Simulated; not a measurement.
# SbC: candidate structures, part 2 of 3

Which of 2 starting structures gives the lowest energy for SbC? Each is relaxed alike.

DFT PBE, scalar-relativistic, plane waves, PAW. Earlier steps stand in the parts before.

## (4) Variant: mp_grid.shift [0.5, 0.5, 0.5], n_extra_bands 2, dr2_threshold 1.0e-06

The input, input.yaml:

```yaml
crystal:
  lattice:
    - [3.3934105236, 0.0, 0.0]
    - [-1.6967052618, 2.9387797189, 0.0]
    - [0.0, 0.0, 6.0654041438]
  atoms:
    - { symbol: Sb, position: [0.0, 0.0, 0.0] }
    - { symbol: Sb, position: [0.0, 0.0, 0.5] }
    - { symbol: C, position: [0.3333333333, 0.6666666667, 0.25] }
    - { symbol: C, position: [0.6666666667, 0.3333333333, 0.75] }
basis:
  ecutwfc: 420
kpoints:
  mp_grid: { grid: [15, 15, 10], shift: [0.5, 0.5, 0.5] }
hamiltonian:
  xc: pbe
scf:
  occupations: { method: gaussian, width: 0.1 }
  n_extra_bands: 2
  convergence: { dr2_threshold: 1.0e-06 }
output:
  forces: true
  eigenvalues: true
  stress: true
```

Run with:

```
> dft run input.yaml --threads 1 --pin off --max-ram 2560MiB --backend cpu --events-out ev --progress --plain --runs-dir out
```

Output, shortened:

```text
Warning: crystal.symmetry: narrowed to the stabiliser of the k-point mesh — unitary ops 24 → 8; excluded 16 operations that carry a point of the 15×15×10 mesh (shift [0.5, 0.5, 0.5]) off the mesh (the run samples exactly the mesh kpoints.mp_grid names, as under crystal.symmetry.detect: [...]
Warning: scf.convergence.dr2_threshold = 1e-6 eV is looser than this run's default, which is 1e-7 eV or tighter. The error in the forces grows as the threshold's square root, so leave the key out unless less accurate forces are enough
Warning: output.stress: scf.convergence.dr2_threshold = 1e-6 eV is looser than the 4e-10 eV advised for a printed stress (1e-10 eV for each atom of the cell: 4). What an SCF threshold leaves in a stress goes as its square root, and in the free energy as the threshold itself, and one [...]
Warning: RAYON_NUM_THREADS=1 ignored (pool sized by the plan → 1); use --threads N
[...]
SCF iter   6: F=-13464.272557 eV  HF=-13464.272557 eV  |F-HF|=3.87e-8  |Δ(HF+E_count)|=   5.95e-7  Δρ=1.49e-5  dr2=1.66e-7  ethr=2.63e-9  ⟨swp⟩=5.8  Hψ=28790  notcnv=0
[...]
SCF converged after 6 iterations
Free energy (F): -13464.272557 eV
[...]
E sigma→0 (E₀):  -13464.270298 eV
Entropy (-TS):   -0.004518 eV (-1.130 meV/atom)
Fermi energy:    13.300769 eV
[...]
--- Forces (eV/Å), atoms counted from 1 ---
  atom   1  Sb    -0.00000000     0.00000000    -0.00000000
  atom   2  Sb    -0.00000000     0.00000000     0.00000000
  atom   3  C      0.01063732    -0.00614146     0.00000000
  atom   4  C     -0.01063732     0.00614146     0.00000000
[...]
--- Stress (GPa, compression-positive) ---
       -0.184497       0.014928       0.000000
        0.014928      -0.167259       0.000000
        0.000000       0.000000       0.251049
  P = ⅓ Tr σ = -0.0336 GPa (-0.336 kbar)
--- Band table (eV; the first three rows and the last of 320) ---
[... band rows left out ...]
[...]
```

Wall time 44 s (1 thread of an x86-64 CPU, shared host); peak memory 0.58 GiB.

```tsv
run	ending	energy change	pressure (GPa)	gap (eV)	force (eV/Å)	cycles	time
step 3	converged	0	0.0	0.00	0.00	-	4.1 min
variant	converged	+0.1 meV/atom	0.0	0.00	0.01	6	44 s
```

Changing the k-point mesh, band count and convergence setting hardly moves the energy: +0.1 meV/atom.

## (5) Second relaxation, mesh chosen anew (candidate A)

The input, input.yaml:

```yaml
crystal:
  lattice:
    - [3.3934105236, 0.0, 0.0]
    - [-1.6967052618, 2.9387797189, 0.0]
    - [0.0, 0.0, 6.0654041438]
  atoms:
    - { symbol: Sb, position: [0.0, 0.0, 0.0] }
    - { symbol: Sb, position: [0.0, 0.0, 0.5] }
    - { symbol: C, position: [0.3333333333, 0.6666666667, 0.25] }
    - { symbol: C, position: [0.6666666667, 0.3333333333, 0.75] }
basis:
  ecutwfc: 420
kpoints:
  mp_grid: { grid: [15, 15, 8] }
hamiltonian:
  xc: pbe
scf:
  occupations: { method: gaussian, width: 0.1 }
output:
  forces: true
  stress: true
  eigenvalues: true
relax:
  adjacent_minimum: "off"
  f_tol: 0.01
  max_steps: 80
  cell: { stress_tol: 0.05 }
```

Run with:

```
> dft run input.yaml --threads 1 --pin off --max-ram 2560MiB --backend cpu --events-out ev --progress --plain --runs-dir out
```

Output, shortened:

```text
Warning: RAYON_NUM_THREADS=1 ignored (pool sized by the plan → 1); use --threads N
[...]
[... 4 set-up lines as earlier in the session ...]
[...]
Crystal: 4 atoms, lattice volume = 60.487 Å³
[...]
  cell:  # Å, volume = 60.4846 Å³
    - [3.3929058046865705, 0.0, 0.0]
    - [-1.6964529023432853, 2.938342619506253, 0.0]
    - [0.0, 0.0, 6.066950676859768]
  atoms:
    - { symbol: Sb, position: [-4.6435875658574305e-36, 4.2666030148900166e-38, 1.6150261424649757e-39] }
    - { symbol: Sb, position: [-4.6833955139256693e-36, 1.2114572912148465e-51, 0.49999999999999994] }
    - { symbol: C, position: [0.33333333333333326, 0.6666666666666665, 0.24999999999999997] }
    - { symbol: C, position: [0.6666666666666666, 0.33333333333333326, 0.7499999999999998] }
```

Run time: 86 s. Hardware: 1 thread of an x86-64 CPU, shared host; peak memory 0.47 GiB.

Step by step:

| step | energy from step 1 (eV/cell) | largest force component (eV/Å) | pressure (GPa) | volume (Å³) |
| --- | --- | --- | --- | --- |
| 1 | 0.0000 | 0.0000 | 0.01 | 60.49 |
| 2 | 0.0001 | 0.0000 | -0.04 | 60.47 |
| 3 | 0.0000 | 0.0000 | 0.00 | 60.48 |
| 4 | 0.0000 | 0.0000 | 0.00 | 60.48 |

Step 1 is the start. Step 4 repeats the geometry before it on a plane-wave basis chosen anew for that cell, so its energy need not be comparable with the rows above. Step 2 was tried and not accepted.

|  | before | after | change |
| --- | --- | --- | --- |
| a (Å) | 3.393 | 3.393 | 0.0 % |
| b (Å) | 3.393 | 3.393 | 0.0 % |
| c (Å) | 6.065 | 6.067 | 0.0 % |
| volume (Å³/atom) | 15.12 | 15.12 | 0.0 % |
| shortest distance (Å) | 2.477 | 2.477 | 0.0 % |
| space group (0.01 Å) | P6_3/mmc | P6_3/mmc | same |

Forces and stress were held to the start's 24 operations: a distortion of lower symmetry was not tested.

## (6) Candidate B: zinc blende type (F-43m, No. 216)

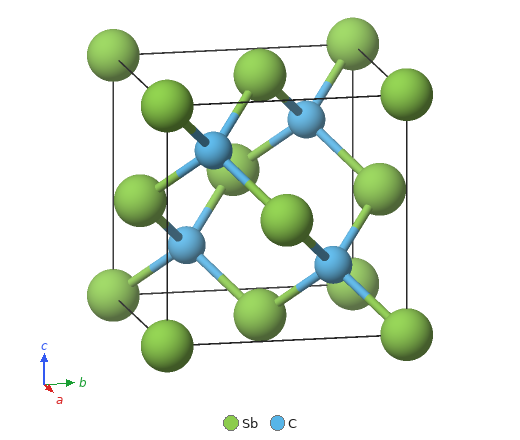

The start of candidate B, seen slightly off an axis (antimony green, carbon blue); 1×1×1 cells, with atoms on the faces drawn twice.

```
Sb C
1.0
     0.00000    2.70492    2.70492
     2.70492    0.00000    2.70492
     2.70492    2.70492    0.00000
Sb C
1 1
Direct
  0.00000 0.00000 0.00000
  0.75000 0.75000 0.75000
```

## (7) Probe: one point at the start (candidate B)

The input, input.yaml:

```yaml
crystal:
  lattice:
    - [0.0, 2.7049176698, 2.7049176698]
    - [2.7049176698, 0.0, 2.7049176698]
    - [2.7049176698, 2.7049176698, 0.0]
  atoms:
    - { symbol: Sb, position: [0.0, 0.0, 0.0] }
    - { symbol: C, position: [0.75, 0.75, 0.75] }
basis:
  ecutwfc: 420
kpoints:
  mp_grid: { grid: [6, 6, 6] }
hamiltonian:
  xc: pbe
scf:
  occupations: { method: gaussian, width: 0.1 }
  lower_state_search: "off"
output:
  forces: true
  stress: true
  eigenvalues: true
```

Run with:

```
> dft run input.yaml --threads 1 --pin off --max-ram 2560MiB --backend cpu --events-out ev --progress --plain --runs-dir out
```

Output, shortened:

```text
Warning: RAYON_NUM_THREADS=1 ignored (pool sized by the plan → 1); use --threads N
[...]
[... 4 set-up lines as earlier in the session ...]
[...]
Crystal: 2 atoms, lattice volume = 39.581 Å³
[...]
  atom   2  C     -0.00000000     0.00000000     0.00000000
[...]
--- Stress (GPa, compression-positive) ---
       -5.469568       0.000000      -0.000000
       -0.000000      -5.469568       0.000000
        0.000000       0.000000      -5.469568
  P = ⅓ Tr σ = -5.4696 GPa (-54.696 kbar)
--- Band table (eV; the first three rows and the last of 16) ---
  k-point 0: bands = ["-20.2745", "-20.2745", "-20.2745", "-20.2546", "-20.2546", "-4.8825", "6.5509", "7.7330", "7.7330", "7.7330", "11.7302", "11.7302", "11.7302", "16.6058"]
[...]
```

It took 5.2 s on 1 thread of an x86-64 CPU, shared host; peak memory 0.31 GiB.

Read-out: pressure -5.5 GPa, largest force 0.00 eV/Å, gap on this mesh none (metal). Stress or forces are large, so a loose relaxation on a coarse mesh comes first.

## (8) A loose first relaxation (candidate B)

Changes to input.yaml since step 7:

```diff
@@ -21 +21,6 @@
   eigenvalues: true
+relax:
+  adjacent_minimum: "off"
+  f_tol: 0.04
+  max_steps: 70
+  cell: { stress_tol: 0.4 }
```

Run with:

```
> dft run input.yaml --threads 1 --pin off --max-ram 2560MiB --backend cpu --events-out ev --progress --plain --runs-dir out
```

Output:

```text
Warning: RAYON_NUM_THREADS=1 ignored (pool sized by the plan → 1); use --threads N
[... 9 set-up lines as earlier in the session ...]
Crystal: 2 atoms, lattice volume = 39.581 Å³
Basis set: ecut = 420 eV, 749 PW (Γ), exchange–correlation on 54×54×54 points (8 copies of the dense FFT grid, shifted against one another)
Bands: 14, of which v1, the nominal top of the filled ones, is band 10 counted from 1 (9 counted from 0)
[... 1 set-up line as earlier in the session ...]
Space group: F-43m (ITA 216), of the structure as read, at distance tolerance 3.4e-5 Å
k-points: 16 of 216 (time reversal used)
[... 8 set-up lines as earlier in the session ...]
SCF iter   1: F=—  HF=-6732.361760 eV  |F-HF|=—  |Δ(HF+E_count)|=         —  Δρ=3.79e-3  dr2=1.09e-2  ethr=1.77e-3  ⟨swp⟩=5.1  Hψ=1266  notcnv=0
preconditioner: auto → none  [insulator: Δε(μ)=0.143 eV  Ē_g=10.381 eV  σ=0.100 eV  W_gap=0.62  n_scr=14 (ndim 8)  ℏωp=17.7 eV  f_vac=0.010  D(μ)=2.55/eV (n_scr^D=26)  ε∞_Penn≈3.9]
SCF iter   2: F=—  HF=-6732.359701 eV  |F-HF|=—  |Δ(HF+E_count)|=   2.06e-3  Δρ=1.39e-3  dr2=1.39e-3  ethr=5.72e-5  ⟨swp⟩=1.2  Hψ=356  notcnv=0
SCF iter   3: F=—  HF=-6732.359666 eV  |F-HF|=—  |Δ(HF+E_count)|=   3.43e-5  Δρ=2.24e-4  dr2=1.22e-5  ethr=7.29e-6  ⟨swp⟩=2.1  Hψ=279  notcnv=0
SCF iter   4: F=—  HF=-6732.359678 eV  |F-HF|=—  |Δ(HF+E_count)|=   1.12e-5  Δρ=5.12e-5  dr2=8.76e-7  ethr=6.44e-8  ⟨swp⟩=2.0  Hψ=377  notcnv=0
iter 5 did not close the SCF: its close was put off for the readings that it lacked (scf_convergence_deferred on its scf_iter line)
SCF iter   5: F=-6732.359678 eV  HF=-6732.359678 eV  |F-HF|=3.41e-8  |Δ(HF+E_count)|=   4.32e-8  Δρ=1.15e-5  dr2=6.83e-8  ethr=4.61e-9  ⟨swp⟩=2.0  Hψ=373  notcnv=0
SCF iter   6: F=-6732.359678 eV  HF=-6732.359678 eV  |F-HF|=1.35e-9  |Δ(HF+E_count)|=   1.60e-9  Δρ=1.89e-6  dr2=1.84e-9  ethr=3.59e-10  ⟨swp⟩=3.6  Hψ=937  notcnv=0
SCF 1 converged in 6 iterations: F = -6732.359678 eV  dr2 = 1.84e-9
relax step   1: F+E_penalty+E_count = -6732.35967761 eV  Δ(F+E_penalty+E_count) = +0.000e0 eV  max|allowed force component| = 8.512e-16 eV/Å  Δτ_max = 0.0000 Å  P = -5.470 GPa  Ω = 39.581 Å³  (6 SCF iters, dr2 threshold 1.00e-7 eV, accepted)
Crystal: 2 atoms, lattice volume = 36.142 Å³
Basis set: ecut = 420 eV, 725 PW (Γ), exchange–correlation on 54×54×54 points (8 copies of the dense FFT grid, shifted against one another)
[... 2 set-up lines as earlier in the session ...]
iter 1 solved again at ethr=4.87e-4 eV; its pass at ethr=3.10e-3 eV (dr2=9.25e-2 eV) is discarded
SCF iter   1: F=—  HF=-6732.433305 eV  |F-HF|=—  |Δ(HF+E_count)|=         —  Δρ=1.31e-2  dr2=9.40e-2  ethr=4.87e-4  ⟨swp⟩=1.0  Hψ=1544  notcnv=0
preconditioner: auto → Kerker (q_TF=auto, 2.451 Å⁻¹)  [metal: Δε(μ)=0.071 eV  Ē_g=11.066 eV  σ=0.100 eV  W_gap=0.35  n_scr=14 (ndim 8)  ℏωp=18.5 eV  f_vac=0.000  D(μ)=2.97/eV (n_scr^D=26)]
SCF iter   2: F=—  HF=-6732.411525 eV  |F-HF|=—  |Δ(HF+E_count)|=   2.18e-2  Δρ=3.57e-3  dr2=7.41e-3  ethr=4.87e-4  ⟨swp⟩=2.1  Hψ=298  notcnv=0
SCF iter   3: F=—  HF=-6732.410083 eV  |F-HF|=—  |Δ(HF+E_count)|=   1.44e-3  Δρ=1.36e-3  dr2=7.10e-4  ethr=3.90e-5  ⟨swp⟩=1.8  Hψ=249  notcnv=0
SCF iter   4: F=—  HF=-6732.410138 eV  |F-HF|=—  |Δ(HF+E_count)|=   5.41e-5  Δρ=2.99e-4  dr2=5.93e-5  ethr=3.74e-6  ⟨swp⟩=1.1  Hψ=225  notcnv=0
SCF iter   5: F=—  HF=-6732.410171 eV  |F-HF|=—  |Δ(HF+E_count)|=   3.38e-5  Δρ=1.23e-4  dr2=5.61e-6  ethr=3.12e-7  ⟨swp⟩=2.1  Hψ=301  notcnv=0
SCF iter   6: F=—  HF=-6732.410177 eV  |F-HF|=—  |Δ(HF+E_count)|=   6.14e-6  Δρ=2.65e-5  dr2=3.81e-7  ethr=2.95e-8  ⟨swp⟩=2.0  Hψ=302  notcnv=0
SCF iter   7: F=-6732.410178 eV  HF=-6732.410178 eV  |F-HF|=1.05e-8  |Δ(HF+E_count)|=   2.81e-7  Δρ=7.36e-6  dr2=2.88e-8  ethr=1.05e-9  ⟨swp⟩=5.9  Hψ=1031  notcnv=0
SCF 2 converged in 7 iterations: F = -6732.410178 eV  dr2 = 2.88e-8
relax step   2: F+E_penalty+E_count = -6732.41017775 eV  Δ(F+E_penalty+E_count) = -5.050e-2 eV  max|allowed force component| = 4.626e-16 eV/Å  Δτ_max = 0.0000 Å  P = +1.626 GPa  Ω = 36.142 Å³  energy of the carried Pulay correction = +3.306e-3 eV  (7 SCF iters, dr2 threshold 2.00e-7 eV, accepted)
Crystal: 2 atoms, lattice volume = 36.876 Å³
iter 1 solved again at ethr=2.70e-5 eV; its pass at ethr=3.10e-3 eV (dr2=5.14e-3 eV) is discarded
SCF iter   1: F=—  HF=-6732.414061 eV  |F-HF|=—  |Δ(HF+E_count)|=         —  Δρ=3.05e-3  dr2=5.25e-3  ethr=2.70e-5  ⟨swp⟩=1.0  Hψ=1496  notcnv=0
preconditioner: auto → Kerker (q_TF=auto, 2.443 Å⁻¹)  [metal: Δε(μ)=0.085 eV  Ē_g=10.824 eV  σ=0.100 eV  W_gap=0.39  n_scr=14 (ndim 8)  ℏωp=18.3 eV  f_vac=0.004  D(μ)=2.93/eV (n_scr^D=26)]
SCF iter   2: F=—  HF=-6732.412852 eV  |F-HF|=—  |Δ(HF+E_count)|=   1.21e-3  Δρ=8.22e-4  dr2=3.96e-4  ethr=2.70e-5  ⟨swp⟩=1.5  Hψ=241  notcnv=0
SCF iter   3: F=—  HF=-6732.412778 eV  |F-HF|=—  |Δ(HF+E_count)|=   7.39e-5  Δρ=3.12e-4  dr2=3.67e-5  ethr=2.08e-6  ⟨swp⟩=1.8  Hψ=252  notcnv=0
SCF iter   4: F=—  HF=-6732.412782 eV  |F-HF|=—  |Δ(HF+E_count)|=   4.24e-6  Δρ=6.93e-5  dr2=3.31e-6  ethr=1.93e-7  ⟨swp⟩=1.2  Hψ=235  notcnv=0
SCF iter   5: F=—  HF=-6732.412784 eV  |F-HF|=—  |Δ(HF+E_count)|=   1.84e-6  Δρ=2.90e-5  dr2=3.53e-7  ethr=1.74e-8  ⟨swp⟩=2.2  Hψ=305  notcnv=0
SCF iter   6: F=-6732.412785 eV  HF=-6732.412785 eV  |F-HF|=9.09e-9  |Δ(HF+E_count)|=   4.01e-7  Δρ=6.59e-6  dr2=2.47e-8  ethr=1.05e-9  ⟨swp⟩=5.9  Hψ=1033  notcnv=0
SCF 3 converged in 6 iterations: F = -6732.412785 eV  dr2 = 2.47e-8
relax step   3: F+E_penalty+E_count = -6732.41278455 eV  Δ(F+E_penalty+E_count) = -2.607e-3 eV  max|allowed force component| = 4.256e-16 eV/Å  Δτ_max = 0.0000 Å  P = -0.150 GPa  Ω = 36.876 Å³  energy of the carried Pulay correction = +2.576e-3 eV  (6 SCF iters, dr2 threshold 2.00e-7 eV, accepted)
Basis set: ecut = 420 eV, 725 PW (Γ), exchange–correlation on 50×50×50 points (8 copies of the dense FFT grid, shifted against one another)
Initial wavefunctions: pseudopotential atomic-orbital guess (no wavefunctions were taken with the density)
iter 1 solved again at ethr=3.39e-7 eV; its pass at ethr=3.10e-3 eV (dr2=6.44e-5 eV) is discarded
SCF iter   1: F=—  HF=-6732.410540 eV  |F-HF|=—  |Δ(HF+E_count)|=         —  Δρ=1.71e-4  dr2=1.86e-6  ethr=3.39e-7  ⟨swp⟩=2.4  Hψ=1783  notcnv=0
preconditioner: auto → Kerker (q_TF=auto, 2.443 Å⁻¹)  [metal: Δε(μ)=0.085 eV  Ē_g=10.831 eV  σ=0.100 eV  W_gap=0.40  n_scr=14 (ndim 8)  ℏωp=18.3 eV  f_vac=0.002  D(μ)=2.88/eV (n_scr^D=26)]
SCF iter   2: F=—  HF=-6732.410546 eV  |F-HF|=—  |Δ(HF+E_count)|=   6.29e-6  Δρ=8.93e-5  dr2=3.72e-7  ethr=9.81e-9  ⟨swp⟩=2.2  Hψ=291  notcnv=0
SCF iter   3: F=—  HF=-6732.410548 eV  |F-HF|=—  |Δ(HF+E_count)|=   1.67e-6  Δρ=1.53e-5  dr2=1.30e-8  ethr=1.96e-9  ⟨swp⟩=2.0  Hψ=299  notcnv=0
SCF iter   4: F=-6732.410548 eV  HF=-6732.410548 eV  |F-HF|=9.60e-10  |Δ(HF+E_count)|=   5.17e-8  Δρ=1.49e-6  dr2=9.36e-10  ethr=6.74e-12  ⟨swp⟩=5.1  Hψ=856  notcnv=0
SCF 4 converged in 4 iterations: F = -6732.410548 eV  dr2 = 9.36e-10
relax step   4: F+E_penalty+E_count = -6732.41054783 eV  Δ(F+E_penalty+E_count) = +2.237e-3 eV  max|allowed force component| = 5.736e-16 eV/Å  Δτ_max = 0.0000 Å  P = -0.194 GPa  Ω = 36.876 Å³  stress off target by 1.94e-1 GPa  SCF on the basis re-selected at this cell (its energy is not comparable with the rows above)  (4 SCF iters)
basis re-selected at this cell: Δ(F+E_penalty+E_count) = +2.237e-3 eV, ΔP = -0.044 GPa vs the last step (what re-selecting the basis moved, of the pressure what is left beyond the Pulay correction that the steps carried, after the strain that the cell walked since its last selection, with what the two solves' SCF thresholds leave and, on support functions, any second-order correction that the steps lacked; it is no measure of the basis error at this ecutwfc). The dense FFT grid was sized anew with the basis: this SCF ran on 25×25×25 points, the steps before it on 27×27×27, so part of this shift can come from that change (see relax.cell in the input reference). This SCF's stress stands 1.94e-1 GPa from its target on what of the cell is left free (relax.cell.stress_tol is 4.00e-1 GPa) and its largest allowed force component is 5.74e-16 eV/Å (relax.f_tol is 4.00e-2 eV/Å): within both
SCF converged after 4 iterations
Free energy (F): -6732.410548 eV
Harris-Foulkes:  -6732.410548 eV  (|F-HF|=9.60e-10)
Internal energy: -6732.396146 eV  (E = F + TS)
E sigma→0 (E₀):  -6732.403347 eV
Entropy (-TS):   -0.014402 eV (-7.201 meV/atom)
Fermi energy:    10.839340 eV
--- Per-component energies (eV) ---
  E_band       = -156.883976
  E_kinetic    = 289.751373
  E_local      = -1651.594396  (includes V_loc(G=0)·N_el)
  E_nonlocal   = 391.556694
  E_hartree    = 734.765640
  E_xc         = -185.099924
  E_vxc        = -153.971923  (∫ρ·V_xc dr)
  E_paw        = -4674.970591  (= ΣΔE_a)
  E_vpaw       = -502.157196  (= ΣTr[D̂ρ^β])
  E_aug_tail   = 0.000002  (compensation charges beyond the density's cutoff)
  E_ewald      = -1636.804944
  E_smearing   = -0.014402  (= −TS)
  E_closure    = -0.000000  (closes the sum)
  Σ components = -6732.410548   (vs F -6732.410548, Δ=0.00e0)
--- Forces (eV/Å), atoms counted from 1 ---
  atom   1  Sb     0.00000000    -0.00000000    -0.00000000
  atom   2  C     -0.00000000     0.00000000     0.00000000
  max |Σ_I F_I| component: 3.33e-16 eV/Å
--- Stress (GPa, compression-positive) ---
       -0.193507      -0.000000      -0.000000
       -0.000000      -0.193507      -0.000000
       -0.000000       0.000000      -0.193507
  P = ⅓ Tr σ = -0.1935 GPa (-1.935 kbar)
--- Band table (eV; the first three rows and the last of 16) ---
  k-point 0: bands = ["-19.3109", "-19.3109", "-19.3109", "-19.2812", "-19.2812", "-4.4459", "8.0155", "8.6381", "8.6381", "8.6381", "12.9265", "12.9265", "12.9265", "18.0565"]
  k-point 1: bands = ["-19.3106", "-19.3068", "-19.3068", "-19.2806", "-19.2806", "-4.0709", "5.6379", "8.2702", "8.2702", "9.6403", "13.1350", "13.4077", "13.4077", "19.2367"]
  k-point 2: bands = ["-19.3101", "-19.3023", "-19.3023", "-19.2754", "-19.2754", "-3.0329", "2.7869", "7.7144", "7.7144", "9.4922", "13.8876", "13.8876", "14.4142", "18.7249"]
  k-point 15: bands = ["-19.3186", "-19.2905", "-19.2869", "-19.2743", "-19.2719", "-0.6096", "0.5420", "5.1839", "5.3534", "11.6102", "12.3335", "15.2625", "16.8455", "17.6162"]
--- Relaxed structure (3 steps of the walk, 3 accepted, 1 SCFs on fresh bases) ---
  F+E_penalty+E_count = -6732.41054783 eV   max|allowed force component| = 5.736e-16 eV/Å   (the final SCF, on the basis selected at the relaxed cell)
  cell:  # Å, volume = 36.8760 Å³
    - [4.483927388948119e-33, 2.6418274386181317, 2.6418274386181317]
    - [2.6418274386181317, -6.929705964738003e-33, 2.6418274386181317]
    - [2.6418274386181317, 2.6418274386181317, -1.6305190505265897e-33]
  atoms:
    - { symbol: Sb, position: [-3.257448311254181e-33, 3.4591846365413245e-33, 2.4267693247777043e-33] }
    - { symbol: C, position: [0.7499999999999999, 0.7499999999999999, 0.7499999999999999] }
```

Run time: 15 s. Hardware: 1 thread of an x86-64 CPU, shared host; peak memory 0.32 GiB.

Relaxation path:

| step | E - E(step 1) (eV/cell) | largest force component (eV/Å) | pressure (GPa) | volume (Å³) |
| --- | --- | --- | --- | --- |
| 1 | 0.0000 | 0.0000 | -5.47 | 39.58 |
| 2 | -0.0505 | 0.0000 | 1.63 | 36.14 |
| 3 | -0.0531 | 0.0000 | -0.15 | 36.88 |
| 4 | -0.0509 | 0.0000 | -0.19 | 36.88 |

Step 1 is the start. Step 4 repeats the geometry before it on a plane-wave basis chosen anew for that cell, so its energy need not be comparable with the rows above.

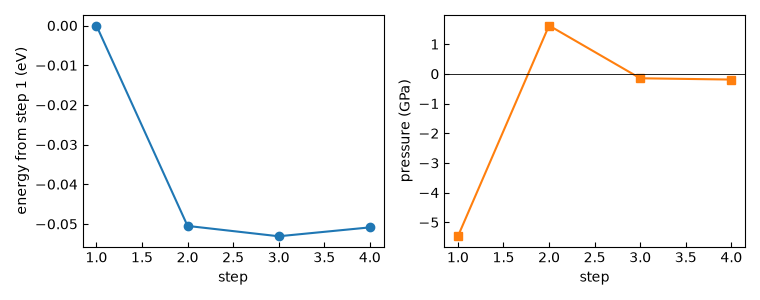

Energy and pressure along the relaxation.

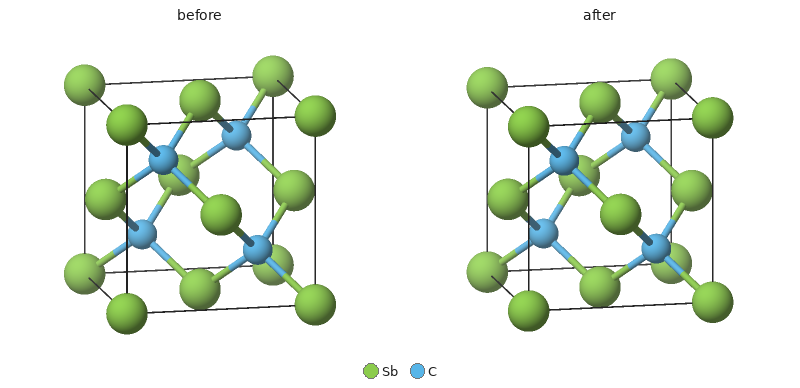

The structure before (left) and after (right) the relaxation, drawn at the same scale.

Lengths and angles in the start's conventional setting:

|  | before | after | change |
| --- | --- | --- | --- |
| a (Å) | 5.410 | 5.284 | -2.3 % |
| b (Å) | 5.410 | 5.284 | -2.3 % |
| c (Å) | 5.410 | 5.284 | -2.3 % |
| volume (Å³/atom) | 19.79 | 18.44 | -6.8 % |
| shortest distance (Å) | 2.343 | 2.288 | -2.3 % |
| space group (0.01 Å) | F-43m | F-43m | same |

Forces and stress were held to the start's 24 operations: a distortion of lower symmetry was not tested.

(Continued in part 3 of 3.)
